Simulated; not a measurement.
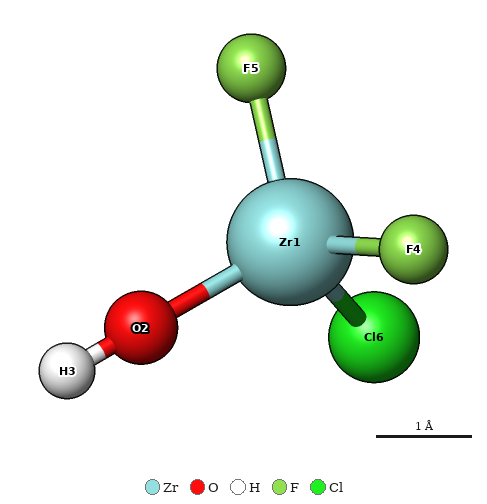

The input geometry (ball-and-stick view, seen at a tilt; atoms are numbered from 1 in the order of the input). Sticks mark near contacts.

ZrHClOF2: molecular dynamics (part 1 of 2)

System: ZrHClOF2.
Method: RHF/def2-SVP.

It belongs to a series of runs on one base structure; here: dynamics from the start. Figures and captions count atoms from 1; the log counts them from 0 in places.

Input file
```yaml
crystal:
  periodic: [false, false, false]
  atoms:
    - { symbol: Zr, position_ang: [-0.104086, -0.052371, -0.043781] }
    - { symbol: O, position_ang: [-0.344484, -0.093176, 1.835416] }
    - { symbol: H, position_ang: [-0.469819, -0.121784, 2.768162] }
    - { symbol: F, position_ang: [1.757723, -0.018349, -0.43902] }
    - { symbol: F, position_ang: [-0.893991, 1.531666, -0.74413] }
    - { symbol: Cl, position_ang: [-1.107242, -1.967987, -1.057347] }
basis:
  gaussian: { orbitals: def2-SVP }
hamiltonian:
  xc: hf
md:
  timestep: 0.5
  n_steps: 150
  ensemble: nvt_langevin
  temperature: 700.0
  initial_velocities: maxwell_boltzmann
  seed: 902632
  friction: 0.005
```

Machine: 1 thread of Arm Neoverse V2, 24 GiB of memory available, shared host.

Command:
```bash
dft run input.yaml --threads 1 --pin off --max-ram 2048MiB --backend cpu --events-out ev --progress --plain --runs-dir out
```

What the program printed
```
Engine: dft, aarch64-unknown-linux-gnu
Functional definition: HF
  exchange = exact_x
  correlation = 0
996 factors; integrals over basis functions are off by at most 2.9e-4 eV
mean field evaluation 1: about -21227.3583 eV, gradient 5.6e1 eV
mean field evaluation 2: about -21227.4442 eV, gradient 5.7e1 eV
mean field evaluation 4: about -21233.3268 eV, gradient 1.9e0 eV
mean field evaluation 8: about -21233.3700 eV, gradient 1.3e-1 eV
mean field -21233.37005047 eV, -780.3119568598 hartree, gradient 2.3e-5 eV, S^2 0.000000; 0 other end points of the search recorded, 0 dependent functions left out
the calculation of the forces begins
reference -21233.37005047 eV, -780.3119568598 hartree; 28, 28 occupied and 68, 68 virtual orbitals, 996 factors
md step     0: t =     0.00 fs  T =   583.3 K  F+E_penalty+E_count = -21233.37005047 eV  E_kin = 0.452410 eV  (39 SCF iters)
these checks for a lower state are left out or cut short: starts, cluster_reference, orbital_swaps, neighbouring_geometries, increment
996 factors; integrals over basis functions are off by at most 2.9e-4 eV
mean field evaluation 16: about -21233.1789 eV, gradient 6.1e-3 eV
mean field -21233.36345320 eV, -780.3117144145 hartree, gradient 1.3e-5 eV, S^2 0.000000; 0 other end points of the search recorded, 0 dependent functions left out
the calculation of the forces begins
reference -21233.36345320 eV, -780.3117144145 hartree; 28, 28 occupied and 68, 68 virtual orbitals, 996 factors
md step     1: t =     0.50 fs  T =   608.3 K  F+E_penalty+E_count = -21233.36345320 eV  E_kin = 0.471745 eV  (38 SCF iters)
[... from here on the SCF iterations and repeated set-up lines of each step are left out, up to the last step ...]
md step     2: t =     1.00 fs  T =   587.9 K  F+E_penalty+E_count = -21233.34676707 eV  E_kin = 0.455973 eV  (38 SCF iters)
md step     3: t =     1.50 fs  T =   561.5 K  F+E_penalty+E_count = -21233.32734290 eV  E_kin = 0.435464 eV  (39 SCF iters)
md step     4: t =     2.00 fs  T =   511.1 K  F+E_penalty+E_count = -21233.31369894 eV  E_kin = 0.396414 eV  (39 SCF iters)
md step     5: t =     2.50 fs  T =   472.7 K  F+E_penalty+E_count = -21233.30923141 eV  E_kin = 0.366639 eV  (38 SCF iters)
md step     6: t =     3.00 fs  T =   501.8 K  F+E_penalty+E_count = -21233.31143674 eV  E_kin = 0.389214 eV  (38 SCF iters)
md step     7: t =     3.50 fs  T =   516.2 K  F+E_penalty+E_count = -21233.31715167 eV  E_kin = 0.400348 eV  (38 SCF iters)
md step     8: t =     4.00 fs  T =   544.4 K  F+E_penalty+E_count = -21233.31981035 eV  E_kin = 0.422181 eV  (38 SCF iters)
md step     9: t =     4.50 fs  T =   522.5 K  F+E_penalty+E_count = -21233.31073772 eV  E_kin = 0.405226 eV  (37 SCF iters)
md step    10: t =     5.00 fs  T =   483.4 K  F+E_penalty+E_count = -21233.28838017 eV  E_kin = 0.374895 eV  (37 SCF iters)
md step    11: t =     5.50 fs  T =   445.6 K  F+E_penalty+E_count = -21233.26240926 eV  E_kin = 0.345561 eV  (37 SCF iters)
md step    12: t =     6.00 fs  T =   416.1 K  F+E_penalty+E_count = -21233.24396768 eV  E_kin = 0.322705 eV  (38 SCF iters)
md step    13: t =     6.50 fs  T =   419.6 K  F+E_penalty+E_count = -21233.23737553 eV  E_kin = 0.325433 eV  (38 SCF iters)
md step    14: t =     7.00 fs  T =   402.4 K  F+E_penalty+E_count = -21233.23748931 eV  E_kin = 0.312121 eV  (38 SCF iters)
md step    15: t =     7.50 fs  T =   403.2 K  F+E_penalty+E_count = -21233.23516998 eV  E_kin = 0.312684 eV  (38 SCF iters)
md step    16: t =     8.00 fs  T =   384.2 K  F+E_penalty+E_count = -21233.22350282 eV  E_kin = 0.297989 eV  (38 SCF iters)
md step    17: t =     8.50 fs  T =   380.1 K  F+E_penalty+E_count = -21233.20262224 eV  E_kin = 0.294803 eV  (38 SCF iters)
md step    18: t =     9.00 fs  T =   328.8 K  F+E_penalty+E_count = -21233.17720637 eV  E_kin = 0.254976 eV  (38 SCF iters)
md step    19: t =     9.50 fs  T =   313.5 K  F+E_penalty+E_count = -21233.15464038 eV  E_kin = 0.243109 eV  (38 SCF iters)
md step    20: t =    10.00 fs  T =   281.9 K  F+E_penalty+E_count = -21233.13994615 eV  E_kin = 0.218642 eV  (63 SCF iters)
md step    21: t =    10.50 fs  T =   257.9 K  F+E_penalty+E_count = -21233.13740379 eV  E_kin = 0.200019 eV  (38 SCF iters)
md step    22: t =    11.00 fs  T =   264.9 K  F+E_penalty+E_count = -21233.14730820 eV  E_kin = 0.205420 eV  (38 SCF iters)
md step    23: t =    11.50 fs  T =   297.5 K  F+E_penalty+E_count = -21233.16281119 eV  E_kin = 0.230698 eV  (38 SCF iters)
md step    24: t =    12.00 fs  T =   295.2 K  F+E_penalty+E_count = -21233.17353956 eV  E_kin = 0.228936 eV  (38 SCF iters)
md step    25: t =    12.50 fs  T =   287.7 K  F+E_penalty+E_count = -21233.16901517 eV  E_kin = 0.223101 eV  (37 SCF iters)
md step    26: t =    13.00 fs  T =   238.1 K  F+E_penalty+E_count = -21233.14935415 eV  E_kin = 0.184669 eV  (37 SCF iters)
md step    27: t =    13.50 fs  T =   218.9 K  F+E_penalty+E_count = -21233.12804959 eV  E_kin = 0.169752 eV  (38 SCF iters)
md step    28: t =    14.00 fs  T =   217.0 K  F+E_penalty+E_count = -21233.12204441 eV  E_kin = 0.168289 eV  (39 SCF iters)
md step    29: t =    14.50 fs  T =   253.8 K  F+E_penalty+E_count = -21233.13803276 eV  E_kin = 0.196872 eV  (38 SCF iters)
md step    30: t =    15.00 fs  T =   303.5 K  F+E_penalty+E_count = -21233.16564646 eV  E_kin = 0.235408 eV  (38 SCF iters)
md step    31: t =    15.50 fs  T =   350.8 K  F+E_penalty+E_count = -21233.18955293 eV  E_kin = 0.272032 eV  (38 SCF iters)
md step    32: t =    16.00 fs  T =   358.7 K  F+E_penalty+E_count = -21233.19558619 eV  E_kin = 0.278157 eV  (38 SCF iters)
md step    33: t =    16.50 fs  T =   341.1 K  F+E_penalty+E_count = -21233.18393970 eV  E_kin = 0.264577 eV  (38 SCF iters)
md step    34: t =    17.00 fs  T =   316.5 K  F+E_penalty+E_count = -21233.16339711 eV  E_kin = 0.245461 eV  (38 SCF iters)
md step    35: t =    17.50 fs  T =   266.0 K  F+E_penalty+E_count = -21233.14666353 eV  E_kin = 0.206327 eV  (40 SCF iters)
md step    36: t =    18.00 fs  T =   262.7 K  F+E_penalty+E_count = -21233.14575272 eV  E_kin = 0.203764 eV  (39 SCF iters)
md step    37: t =    18.50 fs  T =   279.3 K  F+E_penalty+E_count = -21233.16341519 eV  E_kin = 0.216633 eV  (39 SCF iters)
md step    38: t =    19.00 fs  T =   322.2 K  F+E_penalty+E_count = -21233.19344366 eV  E_kin = 0.249907 eV  (39 SCF iters)
md step    39: t =    19.50 fs  T =   377.7 K  F+E_penalty+E_count = -21233.22274767 eV  E_kin = 0.292920 eV  (38 SCF iters)
md step    40: t =    20.00 fs  T =   392.2 K  F+E_penalty+E_count = -21233.23648554 eV  E_kin = 0.304175 eV  (37 SCF iters)
md step    41: t =    20.50 fs  T =   375.9 K  F+E_penalty+E_count = -21233.22650547 eV  E_kin = 0.291520 eV  (37 SCF iters)
md step    42: t =    21.00 fs  T =   336.5 K  F+E_penalty+E_count = -21233.19912797 eV  E_kin = 0.261004 eV  (38 SCF iters)
md step    43: t =    21.50 fs  T =   313.5 K  F+E_penalty+E_count = -21233.17443844 eV  E_kin = 0.243101 eV  (38 SCF iters)
md step    44: t =    22.00 fs  T =   307.8 K  F+E_penalty+E_count = -21233.16929926 eV  E_kin = 0.238709 eV  (38 SCF iters)
md step    45: t =    22.50 fs  T =   342.1 K  F+E_penalty+E_count = -21233.18793526 eV  E_kin = 0.265286 eV  (38 SCF iters)
md step    46: t =    23.00 fs  T =   380.6 K  F+E_penalty+E_count = -21233.21612664 eV  E_kin = 0.295208 eV  (38 SCF iters)
md step    47: t =    23.50 fs  T =   405.0 K  F+E_penalty+E_count = -21233.23454381 eV  E_kin = 0.314082 eV  (38 SCF iters)
md step    48: t =    24.00 fs  T =   426.5 K  F+E_penalty+E_count = -21233.22920500 eV  E_kin = 0.330753 eV  (38 SCF iters)
md step    49: t =    24.50 fs  T =   368.1 K  F+E_penalty+E_count = -21233.20027017 eV  E_kin = 0.285467 eV  (39 SCF iters)
md step    50: t =    25.00 fs  T =   328.7 K  F+E_penalty+E_count = -21233.16336107 eV  E_kin = 0.254922 eV  (39 SCF iters)
md step    51: t =    25.50 fs  T =   304.6 K  F+E_penalty+E_count = -21233.13563647 eV  E_kin = 0.236252 eV  (40 SCF iters)
md step    52: t =    26.00 fs  T =   309.0 K  F+E_penalty+E_count = -21233.12761401 eV  E_kin = 0.239616 eV  (40 SCF iters)
md step    53: t =    26.50 fs  T =   340.6 K  F+E_penalty+E_count = -21233.13770576 eV  E_kin = 0.264168 eV  (65 SCF iters)
md step    54: t =    27.00 fs  T =   346.7 K  F+E_penalty+E_count = -21233.15869227 eV  E_kin = 0.268869 eV  (39 SCF iters)
md step    55: t =    27.50 fs  T =   369.1 K  F+E_penalty+E_count = -21233.17928087 eV  E_kin = 0.286270 eV  (40 SCF iters)
md step    56: t =    28.00 fs  T =   375.6 K  F+E_penalty+E_count = -21233.18350309 eV  E_kin = 0.291282 eV  (38 SCF iters)
md step    57: t =    28.50 fs  T =   346.6 K  F+E_penalty+E_count = -21233.16294706 eV  E_kin = 0.268795 eV  (38 SCF iters)
md step    58: t =    29.00 fs  T =   301.4 K  F+E_penalty+E_count = -21233.12279262 eV  E_kin = 0.233724 eV  (39 SCF iters)
md step    59: t =    29.50 fs  T =   275.4 K  F+E_penalty+E_count = -21233.08285359 eV  E_kin = 0.213579 eV  (38 SCF iters)
md step    60: t =    30.00 fs  T =   248.7 K  F+E_penalty+E_count = -21233.06762953 eV  E_kin = 0.192898 eV  (38 SCF iters)
md step    61: t =    30.50 fs  T =   268.3 K  F+E_penalty+E_count = -21233.08264850 eV  E_kin = 0.208065 eV  (39 SCF iters)
md step    62: t =    31.00 fs  T =   293.3 K  F+E_penalty+E_count = -21233.11024564 eV  E_kin = 0.227445 eV  (38 SCF iters)
md step    63: t =    31.50 fs  T =   353.7 K  F+E_penalty+E_count = -21233.12492689 eV  E_kin = 0.274334 eV  (39 SCF iters)
md step    64: t =    32.00 fs  T =   325.9 K  F+E_penalty+E_count = -21233.11199126 eV  E_kin = 0.252781 eV  (40 SCF iters)
md step    65: t =    32.50 fs  T =   286.2 K  F+E_penalty+E_count = -21233.07820360 eV  E_kin = 0.221961 eV  (40 SCF iters)
md step    66: t =    33.00 fs  T =   237.1 K  F+E_penalty+E_count = -21233.04087750 eV  E_kin = 0.183863 eV  (40 SCF iters)
md step    67: t =    33.50 fs  T =   209.0 K  F+E_penalty+E_count = -21233.01722764 eV  E_kin = 0.162125 eV  (40 SCF iters)
md step    68: t =    34.00 fs  T =   218.2 K  F+E_penalty+E_count = -21233.01295659 eV  E_kin = 0.169230 eV  (40 SCF iters)
md step    69: t =    34.50 fs  T =   231.4 K  F+E_penalty+E_count = -21233.02955466 eV  E_kin = 0.179445 eV  (40 SCF iters)
md step    70: t =    35.00 fs  T =   290.4 K  F+E_penalty+E_count = -21233.06418550 eV  E_kin = 0.225224 eV  (40 SCF iters)
md step    71: t =    35.50 fs  T =   340.1 K  F+E_penalty+E_count = -21233.10046967 eV  E_kin = 0.263790 eV  (39 SCF iters)
md step    72: t =    36.00 fs  T =   365.7 K  F+E_penalty+E_count = -21233.11823793 eV  E_kin = 0.283610 eV  (39 SCF iters)
md step    73: t =    36.50 fs  T =   351.9 K  F+E_penalty+E_count = -21233.10428283 eV  E_kin = 0.272908 eV  (37 SCF iters)
md step    74: t =    37.00 fs  T =   338.5 K  F+E_penalty+E_count = -21233.06698906 eV  E_kin = 0.262492 eV  (38 SCF iters)
md step    75: t =    37.50 fs  T =   289.9 K  F+E_penalty+E_count = -21233.03438603 eV  E_kin = 0.224805 eV  (39 SCF iters)
md step    76: t =    38.00 fs  T =   326.6 K  F+E_penalty+E_count = -21233.03798313 eV  E_kin = 0.253275 eV  (38 SCF iters)
md step    77: t =    38.50 fs  T =   389.6 K  F+E_penalty+E_count = -21233.08327459 eV  E_kin = 0.302149 eV  (39 SCF iters)
md step    78: t =    39.00 fs  T =   495.1 K  F+E_penalty+E_count = -21233.14667686 eV  E_kin = 0.383977 eV  (39 SCF iters)
md step    79: t =    39.50 fs  T =   548.4 K  F+E_penalty+E_count = -21233.18859520 eV  E_kin = 0.425340 eV  (37 SCF iters)
md step    80: t =    40.00 fs  T =   566.3 K  F+E_penalty+E_count = -21233.19038480 eV  E_kin = 0.439186 eV  (37 SCF iters)
md step    81: t =    40.50 fs  T =   540.9 K  F+E_penalty+E_count = -21233.16372366 eV  E_kin = 0.419530 eV  (39 SCF iters)
md step    82: t =    41.00 fs  T =   489.1 K  F+E_penalty+E_count = -21233.13086206 eV  E_kin = 0.379307 eV  (40 SCF iters)
md step    83: t =    41.50 fs  T =   505.1 K  F+E_penalty+E_count = -21233.11488207 eV  E_kin = 0.391704 eV  (39 SCF iters)
md step    84: t =    42.00 fs  T =   541.9 K  F+E_penalty+E_count = -21233.12404215 eV  E_kin = 0.420279 eV  (40 SCF iters)
md step    85: t =    42.50 fs  T =   547.5 K  F+E_penalty+E_count = -21233.15498321 eV  E_kin = 0.424658 eV  (40 SCF iters)
md step    86: t =    43.00 fs  T =   583.6 K  F+E_penalty+E_count = -21233.20063108 eV  E_kin = 0.452587 eV  (40 SCF iters)
md step    87: t =    43.50 fs  T =   661.8 K  F+E_penalty+E_count = -21233.24218936 eV  E_kin = 0.513297 eV  (64 SCF iters)
md step    88: t =    44.00 fs  T =   714.9 K  F+E_penalty+E_count = -21233.25232989 eV  E_kin = 0.554479 eV  (37 SCF iters)
md step    89: t =    44.50 fs  T =   657.8 K  F+E_penalty+E_count = -21233.21390642 eV  E_kin = 0.510181 eV  (38 SCF iters)
md step    90: t =    45.00 fs  T =   564.3 K  F+E_penalty+E_count = -21233.14407160 eV  E_kin = 0.437650 eV  (37 SCF iters)
md step    91: t =    45.50 fs  T =   524.1 K  F+E_penalty+E_count = -21233.09355694 eV  E_kin = 0.406463 eV  (38 SCF iters)
md step    92: t =    46.00 fs  T =   583.2 K  F+E_penalty+E_count = -21233.10482531 eV  E_kin = 0.452343 eV  (38 SCF iters)
md step    93: t =    46.50 fs  T =   680.8 K  F+E_penalty+E_count = -21233.16213833 eV  E_kin = 0.527970 eV  (37 SCF iters)
md step    94: t =    47.00 fs  T =   705.5 K  F+E_penalty+E_count = -21233.21032001 eV  E_kin = 0.547133 eV  (37 SCF iters)
md step    95: t =    47.50 fs  T =   688.0 K  F+E_penalty+E_count = -21233.21013376 eV  E_kin = 0.533622 eV  (37 SCF iters)
md step    96: t =    48.00 fs  T =   617.8 K  F+E_penalty+E_count = -21233.15954409 eV  E_kin = 0.479117 eV  (37 SCF iters)
md step    97: t =    48.50 fs  T =   509.1 K  F+E_penalty+E_count = -21233.08702108 eV  E_kin = 0.394857 eV  (37 SCF iters)
md step    98: t =    49.00 fs  T =   415.6 K  F+E_penalty+E_count = -21233.02497186 eV  E_kin = 0.322290 eV  (40 SCF iters)
md step    99: t =    49.50 fs  T =   393.1 K  F+E_penalty+E_count = -21232.99391486 eV  E_kin = 0.304911 eV  (40 SCF iters)
md step   100: t =    50.00 fs  T =   414.0 K  F+E_penalty+E_count = -21233.00155211 eV  E_kin = 0.321052 eV  (39 SCF iters)
md step   101: t =    50.50 fs  T =   472.9 K  F+E_penalty+E_count = -21233.03938311 eV  E_kin = 0.366782 eV  (39 SCF iters)
md step   102: t =    51.00 fs  T =   508.0 K  F+E_penalty+E_count = -21233.08361922 eV  E_kin = 0.393970 eV  (38 SCF iters)
md step   103: t =    51.50 fs  T =   513.2 K  F+E_penalty+E_count = -21233.10816192 eV  E_kin = 0.398027 eV  (37 SCF iters)
md step   104: t =    52.00 fs  T =   506.0 K  F+E_penalty+E_count = -21233.09195728 eV  E_kin = 0.392403 eV  (37 SCF iters)
md step   105: t =    52.50 fs  T =   450.7 K  F+E_penalty+E_count = -21233.03443441 eV  E_kin = 0.349567 eV  (37 SCF iters)
md step   106: t =    53.00 fs  T =   383.3 K  F+E_penalty+E_count = -21232.96790430 eV  E_kin = 0.297249 eV  (37 SCF iters)
md step   107: t =    53.50 fs  T =   344.3 K  F+E_penalty+E_count = -21232.93921145 eV  E_kin = 0.266987 eV  (38 SCF iters)
md step   108: t =    54.00 fs  T =   339.6 K  F+E_penalty+E_count = -21232.96692742 eV  E_kin = 0.263349 eV  (38 SCF iters)
md step   109: t =    54.50 fs  T =   411.1 K  F+E_penalty+E_count = -21233.02588579 eV  E_kin = 0.318836 eV  (37 SCF iters)
md step   110: t =    55.00 fs  T =   443.8 K  F+E_penalty+E_count = -21233.07059803 eV  E_kin = 0.344223 eV  (37 SCF iters)
md step   111: t =    55.50 fs  T =   469.0 K  F+E_penalty+E_count = -21233.07680587 eV  E_kin = 0.363708 eV  (37 SCF iters)
md step   112: t =    56.00 fs  T =   446.6 K  F+E_penalty+E_count = -21233.05305074 eV  E_kin = 0.346396 eV  (37 SCF iters)
md step   113: t =    56.50 fs  T =   398.7 K  F+E_penalty+E_count = -21233.02076292 eV  E_kin = 0.309183 eV  (38 SCF iters)
md step   114: t =    57.00 fs  T =   383.5 K  F+E_penalty+E_count = -21233.00225566 eV  E_kin = 0.297431 eV  (38 SCF iters)
md step   115: t =    57.50 fs  T =   414.4 K  F+E_penalty+E_count = -21233.01104402 eV  E_kin = 0.321361 eV  (39 SCF iters)
md step   116: t =    58.00 fs  T =   482.0 K  F+E_penalty+E_count = -21233.04492532 eV  E_kin = 0.373823 eV  (39 SCF iters)
md step   117: t =    58.50 fs  T =   537.7 K  F+E_penalty+E_count = -21233.09293694 eV  E_kin = 0.417054 eV  (38 SCF iters)
md step   118: t =    59.00 fs  T =   557.4 K  F+E_penalty+E_count = -21233.13742872 eV  E_kin = 0.432276 eV  (38 SCF iters)
md step   119: t =    59.50 fs  T =   648.3 K  F+E_penalty+E_count = -21233.15960641 eV  E_kin = 0.502780 eV  (37 SCF iters)
md step   120: t =    60.00 fs  T =   628.9 K  F+E_penalty+E_count = -21233.14536999 eV  E_kin = 0.487756 eV  (37 SCF iters)
md step   121: t =    60.50 fs  T =   575.3 K  F+E_penalty+E_count = -21233.10743158 eV  E_kin = 0.446199 eV  (64 SCF iters)
md step   122: t =    61.00 fs  T =   551.6 K  F+E_penalty+E_count = -21233.07838205 eV  E_kin = 0.427796 eV  (38 SCF iters)
```

Timing: the run behind this (6 atoms in its input) needed 4.9 min of wall time on one thread of Arm Neoverse V2. The machine was shared with other jobs. The program was a development build.
